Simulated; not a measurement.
C₆HO₄Rh (Rh(CCH)(CO)4)

Input file:

```
crystal:
  periodic: [false, false, false]
  atoms:
    - {symbol: Rh, position_ang: [-0.002681, 0.006035, -0.537697]}
    - {symbol: C, position_ang: [0.006465, -0.016293, 1.478058]}
    - {symbol: C, position_ang: [0.012045, -0.029986, 2.699240]}
    - {symbol: H, position_ang: [0.016857, -0.042032, 3.774064]}
    - {symbol: C, position_ang: [-0.011726, 0.027467, -2.466109]}
    - {symbol: O, position_ang: [-0.017278, 0.040245, -3.608968]}
    - {symbol: C, position_ang: [1.941908, 0.003636, -0.341365]}
    - {symbol: O, position_ang: [3.064599, 0.000955, -0.126915]}
    - {symbol: C, position_ang: [-0.972951, 1.687251, -0.309761]}
    - {symbol: O, position_ang: [-1.532185, 2.656600, -0.077230]}
    - {symbol: C, position_ang: [-0.972943, -1.679768, -0.347006]}
    - {symbol: O, position_ang: [-1.532120, -2.654122, -0.136301]}
basis:
  gaussian: {orbitals: def2-TZVP, initial_orbitals: start.molden}
hamiltonian: {xc: pbe0, dispersion: d4}
scf: {omitted_lower_state_checks: [starts]}
output: {orbitals: {seedname: orbitals}}
```

Run with:

```sh
dft run in.yaml --threads 4 --pin off --events-out ev --progress --plain --max-ram 8704MiB
```

Geometry: r2SCAN-D4/def2-SVP; core potentials replace the inner electrons of Rh.

Level of theory: RKS PBE0-D4/def2-TZVP.

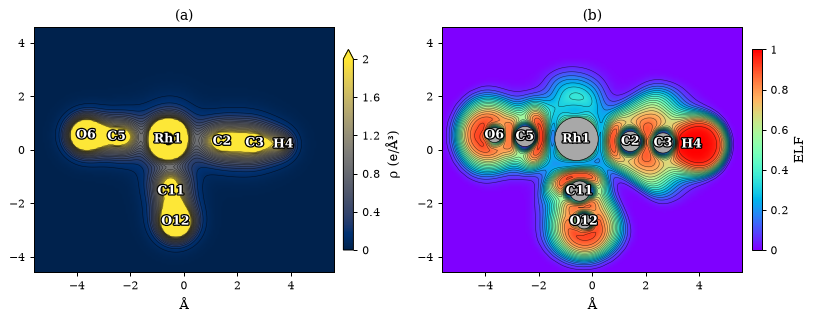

Figure 1. (a) electron density; (b) electron localisation function on the plane of atoms C5, Rh1 and C11. Grey discs cover the atomic cores in the ELF map.

Question: Read the bonding off the picture.

Answer:
- Atoms in the plane: Rh, C, H and O.
- C–O (1.14 Å): ρ is about 4.1 e/Å³ halfway; the ELF peaks at about 0.85 between the atoms; a multiple bond.
- C–C (1.22 Å): ρ is about 2.7 e/Å³ halfway; the ELF peaks at about 0.85 between the atoms (a multiple bond).
- C–Rh (1.93 Å): ρ at the midpoint is about 0.95 e/Å³; the ELF peaks at about 0.90 in the valence shell of C, 0.6 Å from its nucleus, and is about 0.20 at the midpoint.
- C–H (1.07 Å): ρ at the midpoint is about 2.1 e/Å³; the ELF climbs to about 1 towards the hydrogen, as it does in any bond to H (a covalent bond by its length).
- C–Rh (2.02 Å): ρ is about 0.9 e/Å³ halfway; the ELF peaks at about 0.90 in the valence shell of C, 0.7 Å from its nucleus, and is about 0.35 at the midpoint.
- The ELF also peaks beside O12 and O6, away from the bonds: lone-pair regions.

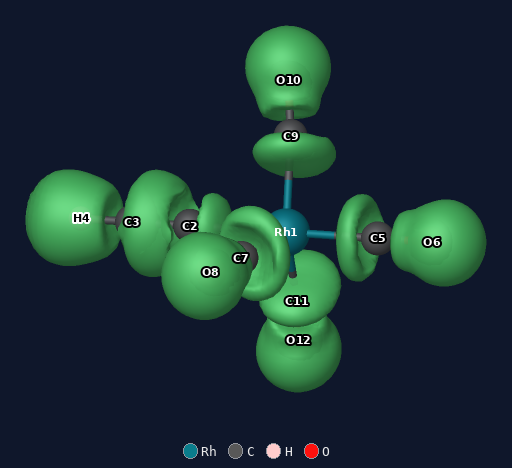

Figure 2. Isosurface of the electron localisation function at 0.75 (green), seen at a tilt. Core shells and regions of very low density are left out.

Question: What do the ELF domains correspond to?

Answer: The surface consists of one region between bonded C–C atoms (shared pairs), one region around a hydrogen nucleus, five lobes of the valence shell of C pointing towards Rh (polar bonds) and four regions on O in which the atom's valence shell and bonds are merged.

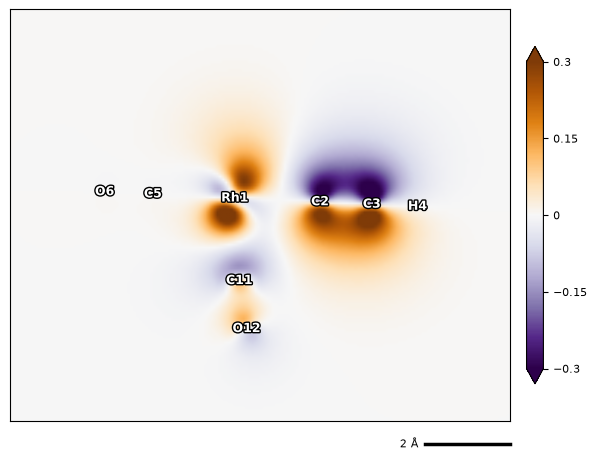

Figure 3. The HOMO on the plane of atoms C5, Rh1 and C11 (values in Å⁻³ᐟ²; the overall sign is arbitrary).

Question: What is the character of this orbital?

Answer: By Hirshfeld shares it lies mainly on C3 (about 35 %), C2 (about 25 %) and Rh1 (about 20 %); π-bonding across C3–C2. It is one of a degenerate set, so its orientation is arbitrary. Its energy is −7.22 eV.

Run time: the PBE0-D4/def2-TZVP single point behind this (12 atoms in its input) took 19 s of wall time on 4 threads of Arm Neoverse N1. The host was shared with other jobs. The program was a development build.
